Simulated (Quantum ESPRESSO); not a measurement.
# CdPbS2 (invented, CuAu-ordered zincblende type): band edges, effective masses and transport, part 2 of 7

How do electrons and holes move in CdPbS2 (invented, CuAu-ordered zincblende type)? Find the band edges, their curvature and the transport coefficients against doping.

Quantum ESPRESSO 7.5; DFT PBEsol, scalar-relativistic, plane waves, GBRV ultrasoft pseudopotentials.

So far. Step 2 (A first look on a coarse mesh): The cell starts compressed (13.1 GPa), and the mesh shows no gap.

## (3) Relaxation

Gaps and masses hang on the geometry, which is therefore relaxed at this level first.

relax.in

```
&control
   calculation = 'vc-relax'
   prefix = 'x'
   outdir = './tmp'
   pseudo_dir = './pseudo'
   tprnfor = .true.
   tstress = .true.
   forc_conv_thr = 2.0d-05
   etot_conv_thr = 1.0d-07
   nstep = 40
/
&system
   ibrav = 0
   nat = 4
   ntyp = 3
   ecutwfc = 40.0
   ecutrho = 240.0
   occupations = 'smearing'
   smearing = 'mv'
   degauss = 0.02
/
&electrons
   conv_thr = 1.0d-11
   mixing_beta = 0.7
   electron_maxstep = 100
/
&ions
/
&cell
   press_conv_thr = 0.1
/
ATOMIC_SPECIES
 Cd    112.4140  Cd.upf
 Pb    207.2000  Pb.upf
 S      32.0600  S.upf
CELL_PARAMETERS angstrom
     4.131470000    0.000000000    0.000000000
     0.000000000    4.131470000    0.000000000
     0.000000000    0.000000000    5.842780000
ATOMIC_POSITIONS crystal
 Cd     0.000000000   0.000000000   0.000000000
 Pb     0.500000000   0.500000000   0.500000000
 S      0.000000000   0.500000000   0.250000000
 S      0.500000000   0.000000000   0.750000000
K_POINTS automatic
 10 10 6 0 0 0
```

Launch:

```sh
$ OMP_NUM_THREADS=1 mpirun -n 4 pw.x -nk 4 -in relax.in > relax.out
```

What it wrote:

```text
[banner, memory and clock lines left out]
Program PWSCF v.7.5

     Message from routine setup:
     using ibrav=0 with symmetry is DISCOURAGED, use correct ibrav instead

     G-vector sticks info

     bravais-lattice index     =            0
     lattice parameter (alat)  =       7.8073  a.u.
     unit-cell volume          =     673.0159 (a.u.)^3
     number of atoms/cell      =            4
     number of atomic types    =            3
     number of electrons       =        38.00
     number of Kohn-Sham states=           23
     kinetic-energy cutoff     =      40.0000  Ry
     charge density cutoff     =     240.0000  Ry
     scf convergence threshold =      1.0E-11
     mixing beta               =       0.7000
     number of iterations used =            8  plain     mixing
     energy convergence thresh.=      1.0E-07
     force convergence thresh. =      2.0E-05
     press convergence thresh. =      1.0E-01
     Exchange-correlation= SLA  PW   PSX  PSC
                           (   1   4  10   8   0   0   0)
     nstep                     =           40

     celldm(1)=   7.807347  celldm(2)=   0.000000  celldm(3)=   0.000000
     celldm(4)=   0.000000  celldm(5)=   0.000000  celldm(6)=   0.000000

     crystal axes: (cart. coord. in units of alat)
               a(1) = (   1.000000   0.000000   0.000000 )
               a(2) = (   0.000000   1.000000   0.000000 )
               a(3) = (   0.000000   0.000000   1.414213 )

     reciprocal axes: (cart. coord. in units 2 pi/alat)
               b(1) = (  1.000000  0.000000  0.000000 )
               b(2) = (  0.000000  1.000000  0.000000 )
               b(3) = (  0.000000  0.000000  0.707107 )

     PseudoPot. # 1 for Cd read from file:
     ./pseudo/Cd.upf
     Pseudo is Ultrasoft + core correction, Zval = 12.0
     Using radial grid of  889 points,  6 beta functions with:
                l(1) =   0
                l(2) =   0
                l(3) =   1
                l(4) =   1
                l(5) =   2
                l(6) =   2
     Q(r) pseudized with  6 coefficients,  rinner =    1.000   1.000   1.000
                                                       1.000   1.000

     PseudoPot. # 2 for Pb read from file:
     ./pseudo/Pb.upf
     Pseudo is Ultrasoft + core correction, Zval = 14.0
     Using radial grid of  899 points,  6 beta functions with:
                l(1) =   0
                l(2) =   0
                l(3) =   1
                l(4) =   1
                l(5) =   2
                l(6) =   2
     Q(r) pseudized with  6 coefficients,  rinner =    1.000   1.000   1.000
                                                       1.000   1.000

     PseudoPot. # 3 for S  read from file:
     ./pseudo/S.upf
     Pseudo is Ultrasoft + core correction, Zval =  6.0
     Using radial grid of  907 points,  6 beta functions with:
                l(1) =   0
                l(2) =   0
                l(3) =   1
                l(4) =   1
[...]
Q(r) pseudized with  8 coefficients,  rinner =    1.300   1.300   1.300
                                                       1.300   1.300

     atomic species   valence    mass     pseudopotential
     Cd               12.00   112.41400     Cd( 1.00)
     Pb               14.00   207.20000     Pb( 1.00)
     S                 6.00    32.06000     S ( 1.00)

      8 Sym. Ops. (no inversion) found

   Cartesian axes

     site n.     atom                  positions (alat units)
         1        Cd     tau(   1) = (   0.0000000   0.0000000   0.0000000  )
         2        Pb     tau(   2) = (   0.5000000   0.5000000   0.7071067  )
         3        S      tau(   3) = (   0.0000000   0.5000000   0.3535533  )
         4        S      tau(   4) = (   0.5000000   0.0000000   1.0606600  )

     number of k points=    84  Marzari-Vanderbilt smearing, width (Ry)=  0.0200
                       cart. coord. in units 2pi/alat
        k(    1) = (   0.0000000   0.0000000   0.0000000), wk =   0.0033333
        k(    2) = (   0.0000000   0.0000000   0.1178511), wk =   0.0066667
        k(    3) = (   0.0000000   0.0000000   0.2357023), wk =   0.0066667
        k(    4) = (   0.0000000   0.0000000  -0.3535534), wk =   0.0033333
        k(    5) = (   0.0000000   0.1000000   0.0000000), wk =   0.0133333
        k(    6) = (   0.0000000   0.1000000   0.1178511), wk =   0.0266667
        k(    7) = (   0.0000000   0.1000000   0.2357023), wk =   0.0266667
        k(    8) = (   0.0000000   0.1000000  -0.3535534), wk =   0.0133333
        k(    9) = (   0.0000000   0.2000000   0.0000000), wk =   0.0133333
        k(   10) = (   0.0000000   0.2000000   0.1178511), wk =   0.0266667
        k(   11) = (   0.0000000   0.2000000   0.2357023), wk =   0.0266667
        k(   12) = (   0.0000000   0.2000000  -0.3535534), wk =   0.0133333
        k(   13) = (   0.0000000   0.3000000   0.0000000), wk =   0.0133333
        k(   14) = (   0.0000000   0.3000000   0.1178511), wk =   0.0266667
        k(   15) = (   0.0000000   0.3000000   0.2357023), wk =   0.0266667
        k(   16) = (   0.0000000   0.3000000  -0.3535534), wk =   0.0133333
[...]
Dense  grid:    42367 G-vectors     FFT dimensions: (  40,  40,  60)

     Smooth grid:    23149 G-vectors     FFT dimensions: (  32,  32,  45)

     Check: negative core charge=   -0.000003

     Initial potential from superposition of free atoms

     starting charge      37.4978, renormalised to      38.0000

     negative rho (up, down):  3.596E-02 0.000E+00
     Starting wfcs are   26 randomized atomic wfcs

     per-process dynamical memory:    68.2 Mb

     Self-consistent Calculation

     iteration #  1     ecut=    40.00 Ry     beta= 0.70
     Davidson diagonalization with overlap
     ethr =  1.00E-02,  avg # of iterations =  3.2
     Minimization algorithm failed to find Fermi energy: reverting to bisection
     Possible cause: smearing is larger than the electronic band-gap.

     Threshold (ethr) on eigenvalues was too large:
     Diagonalizing with lowered threshold

     Davidson diagonalization with overlap
     ethr =  6.20E-04,  avg # of iterations =  1.3
     Minimization algorithm failed to find Fermi energy: reverting to bisection
     Possible cause: smearing is larger than the electronic band-gap.

     negative rho (up, down):  3.510E-02 0.000E+00

     total energy              =    -326.33053229 Ry
     estimated scf accuracy    <       0.23773432 Ry

     iteration #  2     ecut=    40.00 Ry     beta= 0.70
     Davidson diagonalization with overlap
     ethr =  6.26E-04,  avg # of iterations =  2.9

[...]
Davidson diagonalization with overlap
     ethr =  4.01E-11,  avg # of iterations =  3.1

     negative rho (up, down):  3.656E-02 0.000E+00

     WARNING: integrated charge=    38.00026070, expected=    38.00000000

     total energy              =    -326.51647342 Ry
     estimated scf accuracy    <          8.1E-10 Ry

     iteration # 11     ecut=    40.00 Ry     beta= 0.70
     Davidson diagonalization with overlap
     ethr =  2.14E-12,  avg # of iterations = 10.9

     negative rho (up, down):  3.656E-02 0.000E+00

     WARNING: integrated charge=    38.00026074, expected=    38.00000000

     total energy              =    -326.51647341 Ry
     estimated scf accuracy    <          4.5E-10 Ry

     iteration # 12     ecut=    40.00 Ry     beta= 0.70
     Davidson diagonalization with overlap
     ethr =  1.20E-12,  avg # of iterations =  2.4

     negative rho (up, down):  3.656E-02 0.000E+00

     WARNING: integrated charge=    38.00026074, expected=    38.00000000

     total energy              =    -326.51647343 Ry
     estimated scf accuracy    <          1.9E-11 Ry

     iteration # 13     ecut=    40.00 Ry     beta= 0.70
     Davidson diagonalization with overlap
     ethr =  1.00E-13,  avg # of iterations =  9.7

     negative rho (up, down):  3.656E-02 0.000E+00

     WARNING: integrated charge=    38.00026073, expected=    38.00000000

     total energy              =    -326.51647343 Ry
     estimated scf accuracy    <          2.1E-12 Ry

     iteration # 14     ecut=    40.00 Ry     beta= 0.70
     Davidson diagonalization with overlap
     ethr =  1.00E-13,  avg # of iterations =  1.0

     negative rho (up, down):  3.656E-02 0.000E+00

     WARNING: integrated charge=    38.00026072, expected=    38.00000000

     total energy              =    -326.51647343 Ry
     estimated scf accuracy    <          1.6E-13 Ry

     iteration # 15     ecut=    40.00 Ry     beta= 0.70
     Davidson diagonalization with overlap
     ethr =  1.00E-13,  avg # of iterations =  1.0

     negative rho (up, down):  3.656E-02 0.000E+00

     End of self-consistent calculation

[...]
k =-0.0000-0.4793 0.0000 (  3372 PWs)   bands (ev):

[...]
k =-0.0000-0.4793 0.1090 (  3378 PWs)   bands (ev):

[...]
k =-0.0000-0.4793 0.2181 (  3390 PWs)   bands (ev):

[...]
k =-0.0000-0.4793-0.3271 (  3372 PWs)   bands (ev):

[...]
k = 0.0959 0.2876-0.3271 (  3380 PWs)   bands (ev):

[...]
k = 0.0959 0.3835-0.3271 (  3372 PWs)   bands (ev):

[...]
k = 0.0959-0.4793-0.3271 (  3380 PWs)   bands (ev):

[...]
k = 0.1917 0.1917-0.3271 (  3388 PWs)   bands (ev):

[...]
k = 0.1917 0.2876-0.3271 (  3388 PWs)   bands (ev):

[...]
k = 0.1917 0.3835-0.3271 (  3374 PWs)   bands (ev):

[...]
k = 0.1917-0.4793 0.1090 (  3376 PWs)   bands (ev):

[...]
k = 0.1917-0.4793 0.2181 (  3386 PWs)   bands (ev):

[...]
k = 0.1917-0.4793-0.3271 (  3400 PWs)   bands (ev):

[...]
k = 0.2876 0.2876 0.1090 (  3379 PWs)   bands (ev):

[...]
k = 0.2876 0.2876 0.2181 (  3386 PWs)   bands (ev):

[...]
k = 0.2876 0.2876-0.3271 (  3392 PWs)   bands (ev):

[...]
k = 0.2876 0.3835 0.0000 (  3375 PWs)   bands (ev):

[...]
k = 0.2876 0.3835 0.1090 (  3380 PWs)   bands (ev):

[...]
k = 0.2876 0.3835 0.2181 (  3396 PWs)   bands (ev):

[...]
k = 0.2876 0.3835-0.3271 (  3390 PWs)   bands (ev):

[...]
k = 0.2876-0.4793 0.0000 (  3368 PWs)   bands (ev):

[...]
k = 0.2876-0.4793 0.1090 (  3380 PWs)   bands (ev):

[...]
k = 0.2876-0.4793 0.2181 (  3400 PWs)   bands (ev):

[...]
k = 0.2876-0.4793-0.3271 (  3384 PWs)   bands (ev):

[...]
k = 0.3835 0.3835 0.0000 (  3388 PWs)   bands (ev):

[...]
k = 0.3835 0.3835 0.1090 (  3382 PWs)   bands (ev):

[...]
k = 0.3835 0.3835 0.2181 (  3396 PWs)   bands (ev):

[...]
k = 0.3835 0.3835-0.3271 (  3390 PWs)   bands (ev):

[...]
k = 0.3835-0.4793 0.0000 (  3382 PWs)   bands (ev):

[...]
2.8111   3.1882   5.1999   7.1030   7.1240   9.2247  11.2008

          k = 0.3835-0.4793 0.1090 (  3384 PWs)   bands (ev):

[...]
2.8286   3.2009   5.3182   7.3175   7.3829   9.4327  11.0871

          k = 0.3835-0.4793 0.2181 (  3396 PWs)   bands (ev):

[...]
2.7644   3.1666   5.5882   7.8684   7.9685   9.9098  10.8309

          k = 0.3835-0.4793-0.3271 (  3384 PWs)   bands (ev):

[...]
2.7162   3.1342   5.7378   8.2778   8.3409  10.1189  10.5462

          k =-0.4793-0.4793 0.0000 (  3384 PWs)   bands (ev):

   -10.8347 -10.8347 -10.8194 -10.7969 -10.7329  -6.2927  -6.2927  -2.6169
    -2.4054  -2.2254  -2.0458  -2.0458  -2.0015   0.8039   2.6751   2.7813
     2.7813   3.1948   5.1085   6.9770   6.9770   9.1168  11.4196

          k =-0.4793-0.4793 0.1090 (  3408 PWs)   bands (ev):

   -10.8349 -10.8349 -10.8194 -10.7969 -10.7328  -6.2920  -6.2920  -2.5779
    -2.4057  -2.2244  -2.0444  -2.0390  -2.0390   0.8253   2.5875   2.7025
     2.7025   3.1267   5.2890   7.2431   7.2431   9.3285  11.2715

          k =-0.4793-0.4793 0.2181 (  3372 PWs)   bands (ev):

   -10.8352 -10.8352 -10.8193 -10.7969 -10.7325  -6.2906  -6.2906  -2.4697
    -2.4060  -2.2222  -2.1602  -2.0248  -2.0248   0.8709   2.4375   2.5578
     2.5578   2.9922   5.6409   7.8881   7.8881   9.8565  10.9657

          k =-0.4793-0.4793-0.3271 (  3384 PWs)   bands (ev):

   -10.8354 -10.8354 -10.8193 -10.7969 -10.7324  -6.2899  -6.2899  -2.4062
    -2.3316  -2.3023  -2.2212  -2.0178  -2.0178   0.8954   2.3717   2.4907
     2.4907   2.9254   5.8174   8.3486   8.3486  10.2624  10.5882

     the Fermi energy is     6.5164 ev

     WARNING: integrated charge=    38.00026072, expected=    38.00000000

!    total energy              =    -326.51647343 Ry
     estimated scf accuracy    <          6.8E-15 Ry
     smearing contrib. (-TS)   =       0.00000397 Ry
     internal energy E=F+TS    =    -326.51647740 Ry

     The total energy is F=E-TS. E is the sum of the following terms:
     one-electron contribution =     -97.45598538 Ry
     hartree contribution      =      72.99663436 Ry
     xc contribution           =    -118.75654310 Ry
     ewald contribution        =    -183.30058328 Ry

     convergence has been achieved in  15 iterations

     negative rho (up, down):  3.656E-02 0.000E+00

     Forces acting on atoms (cartesian axes, Ry/au):

     atom    1 type  1   force =     0.00000000    0.00000000    0.00000000
     atom    2 type  2   force =     0.00000000    0.00000000    0.00000000
     atom    3 type  3   force =     0.00000000    0.00000000   -0.00002043
     atom    4 type  3   force =     0.00000000    0.00000000    0.00002043

     Total force =     0.000029     Total SCF correction =     0.000000

     Computing stress (Cartesian axis) and pressure

     negative rho (up, down):  3.656E-02 0.000E+00
          total   stress  (Ry/bohr**3)                   (kbar)     P=        1.67
   0.00001060   0.00000000   0.00000000            1.56        0.00        0.00
   0.00000000   0.00001060   0.00000000            0.00        1.56        0.00
   0.00000000   0.00000000   0.00001287            0.00        0.00        1.89

     XML data file, charge density, pseudopotentials, collected wavefunctions
```

Run time: 9.4 min. Hardware: 4 MPI ranks of Arm Neoverse V1, shared host; peak memory 0.15 GiB; 37 min of CPU time.

Relaxation path:

```
step  energy less that of the first step (eV)  largest force (eV/Å)  volume (Å³)
   1                                   0.0000                2.4616        99.73
   2                                  -0.6329                1.6569       106.59
   3                                  -1.0014                0.8455       114.22
   4                                  -1.0944                0.3516       118.64
   5                                  -1.1046                0.1947       119.25
   6                                  -1.1115                0.0543       118.98
   7                                  -1.1150                0.0256       118.07
   8                                  -1.1158                0.0247       117.44
   9                                  -1.1159                0.0102       117.27
  10                                  -1.1160                0.0020       117.18
  11                                  -1.1161                0.0078       117.14
  12                                  -1.1163                0.0124       117.12
  13                                  -1.1166                0.0159       117.10
  14                                  -1.1169                0.0181       117.10
  15                                  -1.1173                0.0179       117.12
  16                                  -1.1176                0.0123       117.18
  17                                  -1.1177                0.0063       117.22
  18                                  -1.1177                0.0023       117.25
  19                                  -1.1177                0.0000       117.27
  20                                  -1.1177                0.0000       117.27
  21                                  -1.1401                0.0005       117.27
```

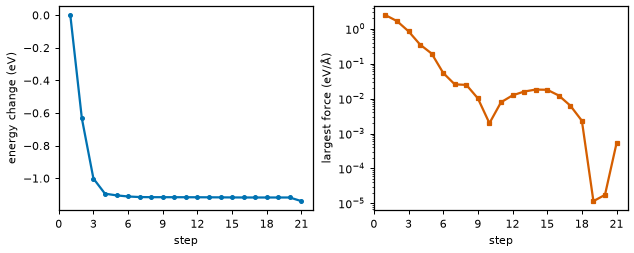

Energy and largest force along the relaxation.

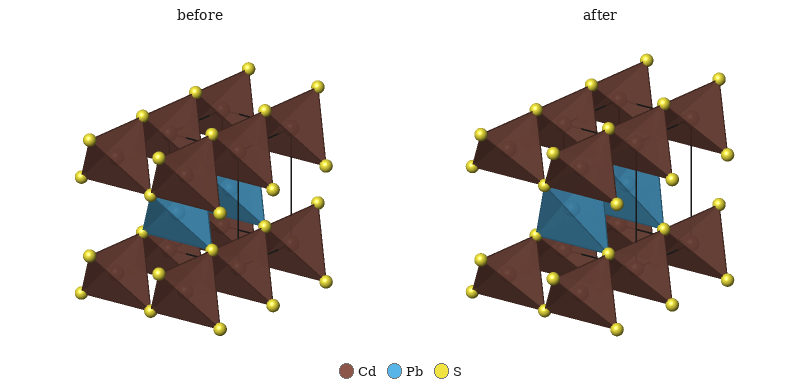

Before and after, at one scale.

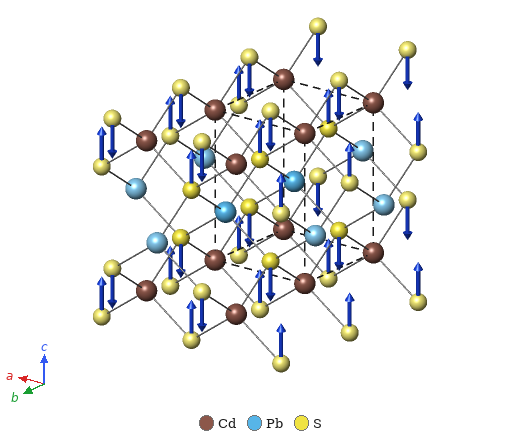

Displacements in the relaxation, exaggerated, measured against the changing cell; the longest in the cell stands for 0.22 Å. 1×2×1 cells are drawn. Some periodic images of atoms are drawn too.

```
conventional cell, symmetrised  before  after   change
                         a (Å)   4.131  4.309   +4.3 %
                         b (Å)   4.131  4.309   +4.3 %
                         c (Å)   5.843  6.315   +8.1 %
              volume (Å³/atom)   24.93  29.32  +17.6 %
```

The atoms that moved most (Å, as changes of fractional coordinates times the final cell):

```
atom     dx     dy      dz  length
  S3  0.000  0.000  -0.225   0.225
  S4  0.000  0.000   0.225   0.225
```

This step gave:

- free energy: -4442.4829 eV
- energy per atom: -1110.6207 eV
- volume per atom: 29.32 Å³
- pressure: 0.167 GPa
- gap on the ground-state mesh: 1.034 eV

The relaxation ends with a largest force of 5.3e-4 eV/Å.

[end of part 2 of 7]

[Launcher and loader lines and one remark on files are left out of these logs.]

[Logs are printed without paths, hosts, clocks, repeated set-up lines and the standing remarks that a program may print on its own settings, such as how far it seeks lower states.]

[Hosts, paths, dates, database ids (printed as entryN), source tags and the programs' standing remarks are cut or masked in the printed files.]
